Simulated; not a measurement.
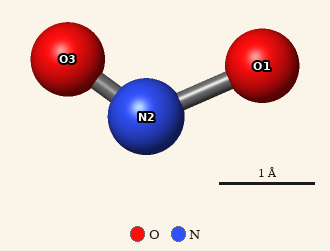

Figure 1. The structure as given in the input (ball-and-stick view, seen on its broad side; atoms are numbered from 1 in the order of the input). Bond lengths as drawn: N–O 1.02 to 1.33 Å.

## Geometry relaxation, with input and output: NO2 (charge −1)

- system: NO2 (nitrite), charge −1, SMILES O=N[O-]
- method: PBE/cc-pVTZ, RKS

The atoms were displaced at random from an optimised geometry. Figures and captions count atoms from 1; the log counts them from 0 in places.

## Log
```
The last accepted step is kept in runs//last_step.txt (removed where the run ends without a failure and the disk answers)
Functional definition: PBE
  name "PBE"
  parameter kappa = 0.804
  parameter beta = 0.06672455060314922
  exchange = pbe_x(kappa = kappa, mu = beta*pi^2/3)
  correlation = pbe_c(beta = beta)
509 factors; their error is unknown
mean field evaluation 1: about -5574.6843 eV, gradient 2.9e1 eV
mean field evaluation 2: about -5555.9534 eV, gradient 1.0e2 eV
mean field evaluation 4: about -5576.0952 eV, gradient 8.4e0 eV
mean field evaluation 8: about -5576.1889 eV, gradient 2.5e-1 eV
mean field evaluation 16: about -5576.1890 eV, gradient 4.1e-5 eV
mean field -5576.18898662 eV, -204.9211655818 hartree, gradient 4.1e-5 eV, S^2 0.000000; 0 other end points of the search recorded, 0 dependent functions left out
the calculation of the forces begins
reference -5576.18899635 eV, -204.9211659394 hartree; 12, 12 occupied and 78, 78 virtual orbitals, 509 factors
relax step   1: F+E_penalty+E_count = -5576.18898662 eV  Δ(F+E_penalty+E_count) = +0.000e0 eV  max|allowed force component| = 2.356e1 eV/Å  Δτ_max = 0.0000 Å  (26 SCF iters, accepted)
these checks for a lower state are left out or cut short: starts, cluster_reference, orbital_swaps, neighbouring_geometries, increment
509 factors; their error is unknown
mean field -5578.73214175 eV, -205.0146248088 hartree, gradient 2.1e-5 eV, S^2 0.000000; 0 other end points of the search recorded, 0 dependent functions left out
the calculation of the forces begins
reference -5578.73215174 eV, -205.0146251760 hartree; 12, 12 occupied and 78, 78 virtual orbitals, 509 factors
relax step   2: F+E_penalty+E_count = -5578.73214175 eV  Δ(F+E_penalty+E_count) = -2.543e0 eV  max|allowed force component| = 2.644e0 eV/Å  Δτ_max = 0.1080 Å  (36 SCF iters, accepted)
these checks for a lower state are left out or cut short: starts, cluster_reference, orbital_swaps, neighbouring_geometries, increment
509 factors; their error is unknown
mean field evaluation 32: about -5578.8254 eV, gradient 1.2e-5 eV
mean field -5578.82540549 eV, -205.0180521880 hartree, gradient 1.2e-5 eV, S^2 0.000000; 0 other end points of the search recorded, 0 dependent functions left out
the calculation of the forces begins
reference -5578.82541548 eV, -205.0180525552 hartree; 12, 12 occupied and 78, 78 virtual orbitals, 509 factors
relax step   3: F+E_penalty+E_count = -5578.82540549 eV  Δ(F+E_penalty+E_count) = -9.326e-2 eV  max|allowed force component| = 1.631e0 eV/Å  Δτ_max = 0.0202 Å  (32 SCF iters, accepted)
these checks for a lower state are left out or cut short: starts, cluster_reference, orbital_swaps, neighbouring_geometries, increment
509 factors; their error is unknown
mean field -5578.87589774 eV, -205.0199077439 hartree, gradient 1.3e-5 eV, S^2 0.000000; 0 other end points of the search recorded, 0 dependent functions left out
the calculation of the forces begins
reference -5578.87590773 eV, -205.0199081111 hartree; 12, 12 occupied and 78, 78 virtual orbitals, 509 factors
relax step   4: F+E_penalty+E_count = -5578.87589774 eV  Δ(F+E_penalty+E_count) = -5.049e-2 eV  max|allowed force component| = 3.727e-2 eV/Å  Δτ_max = 0.0277 Å  (31 SCF iters, accepted)
these checks for a lower state are left out or cut short: starts, cluster_reference, orbital_swaps, neighbouring_geometries, increment
509 factors; their error is unknown
mean field -5578.87591403 eV, -205.0199083426 hartree, gradient 2.4e-5 eV, S^2 0.000000; 0 other end points of the search recorded, 0 dependent functions left out
the calculation of the forces begins
reference -5578.87592402 eV, -205.0199087098 hartree; 12, 12 occupied and 78, 78 virtual orbitals, 509 factors
relax step   5: F+E_penalty+E_count = -5578.87591403 eV  Δ(F+E_penalty+E_count) = -1.629e-5 eV  max|allowed force component| = 1.937e-4 eV/Å  Δτ_max = 0.0004 Å  (32 SCF iters, accepted)
509 factors; their error is unknown
mean field evaluation 64: about -5578.8759 eV, gradient 2.4e-1 eV
```

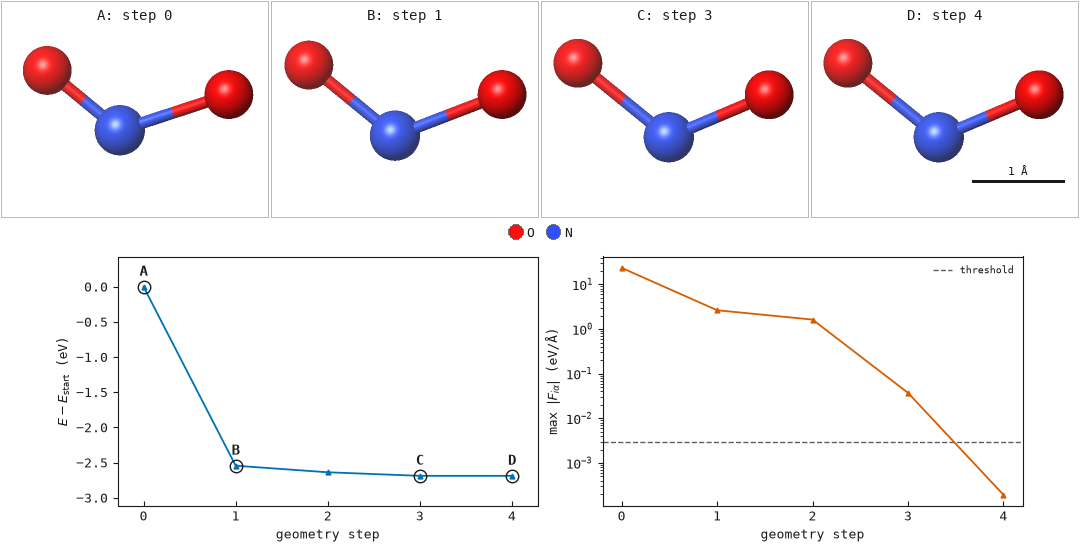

Figure 2. Frames of the relaxation (ball-and-stick view, seen at a tilt) above the curves, on which the letters mark them (the first geometry is step 0 here and step 1 in the log).

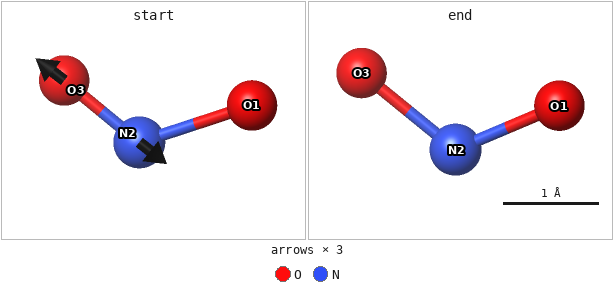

Figure 3. Before (left) and after (right) the relaxation, at one scale (ball-and-stick view, seen at a tilt). The black arrows give the displacements, magnified 3 times. The largest moves after the best rigid fit, 0.13 Å, are those of N2 and O3. Largest moves by element: O 0.13 Å, N 0.12 Å. Among the contacts that change: N2–O3 1.024 → 1.276 Å, O1–N2 1.334 → 1.276 Å. Among the angles that change: O1–N2–O3 120.1° → 115.9°. The energy falls by 2.687 eV in 4 geometry steps. The largest force component goes from 24 to 0.00019 eV/Å. (Atoms are counted from 1 in the order of the input.)

```
mean field -5578.87591403 eV, -205.0199083426 hartree, gradient 2.4e-5 eV, S^2 0.000000; 1 other end points of the search recorded, 0 dependent functions left out
the calculation of the forces begins
reference -5578.87592402 eV, -205.0199087098 hartree; 12, 12 occupied and 78, 78 virtual orbitals, 509 factors
Total energy: -5578.87592402 eV, -205.0199087098 hartree
Atom 0 at     0.349292     1.002262     0.312935 Å, force    -0.000125    -0.000194    -0.000102 eV/Å
Atom 1 at     0.350784    -0.260266     0.128921 Å, force     0.000099     0.000021     0.000062 eV/Å
Atom 2 at    -0.640307    -0.729168    -0.523549 Å, force     0.000026     0.000173     0.000041 eV/Å
Dipole moment:     0.030264    -0.024193     0.014284 e Å
```

## Trajectory as extended XYZ (Å, eV, eV/Å), 5 frames, from step=1 to step=5
```
3
Properties=species:S:1:pos:R:3:forces:R:3 step=1 energy=-5576.18899
O     0.3464    0.9997    0.3108   -0.3053   1.1160  -0.0164
N     0.2557   -0.3081    0.0659   23.5586   9.0567  15.2035
O    -0.5423   -0.6787   -0.4584  -23.2533 -10.1727 -15.1870
3
Properties=species:S:1:pos:R:3:forces:R:3 step=2 energy=-5578.73214
O     0.3578    1.0325    0.3224   -0.3138  -1.5186  -0.4072
N     0.3223   -0.2890    0.1079    2.6437   2.2275   1.8835
O    -0.6203   -0.7307   -0.5120   -2.3299  -0.7089  -1.4763
3
Properties=species:S:1:pos:R:3:forces:R:3 step=3 energy=-5578.82540
O     0.3509    1.0210    0.3166   -0.0452  -1.1822  -0.1998
N     0.3382   -0.2821    0.1183    1.1217   1.6309   0.8996
O    -0.6293   -0.7261   -0.5166   -1.0765  -0.4487  -0.6998
3
Properties=species:S:1:pos:R:3:forces:R:3 step=4 energy=-5578.87590
O     0.3493    1.0018    0.3129   -0.0032   0.0360   0.0034
N     0.3507   -0.2598    0.1289    0.0090  -0.0373  -0.0002
O    -0.6403   -0.7292   -0.5235   -0.0058   0.0013  -0.0032
3
Properties=species:S:1:pos:R:3:forces:R:3 step=5 energy=-5578.87591
O     0.3493    1.0023    0.3129   -0.0001  -0.0002  -0.0001
N     0.3508   -0.2603    0.1289    0.0001   0.0000   0.0001
O    -0.6403   -0.7292   -0.5235    0.0000   0.0002   0.0000
```

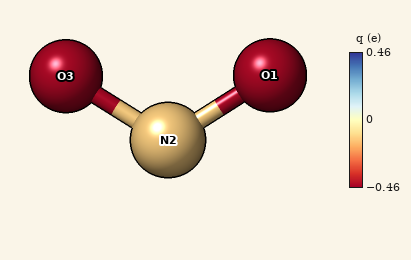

Figure 4. Mulliken charges, as the colour of each atom (ball-and-stick view, seen on its broad side; atoms are numbered from 1 in the order of the input). By element: O −0.44 and N −0.12 e.

This output came from the following input.

## Input file
```yaml
crystal:
  periodic: [false, false, false]
  atoms:
    - {symbol: O, position_ang: [0.346363, 0.999652, 0.310828]}
    - {symbol: "N", position_ang: [0.255704, -0.308098, 0.065909]}
    - {symbol: O, position_ang: [-0.542298, -0.678727, -0.458430]}
basis:
  gaussian: {orbitals: cc-pVTZ}
total_charge: -1
magnetization: {spin_polarized: false, initial_magnetization: 0}
hamiltonian: {xc: {name: PBE}}
relax: {f_tol: 0.003}
```

Run as:
```bash
dft run input.yaml --threads 1 --pin off --max-ram 3480MiB --events-out events.jsonl --progress --plain --runs-dir runs
```

## Key numbers

| quantity | value |
| --- | --- |
| outcome | converged |
| total energy | −205.019909 hartree |
| basis functions | 90 |
| largest force | 0.000 eV/Å |
| SCF solution under orbital rotations | stable |
| hardware | 1 thread of Arm Neoverse V1, 24 GiB of memory available, shared host |
| wall time | 6.6 s |
| peak memory | 0.11 GiB |
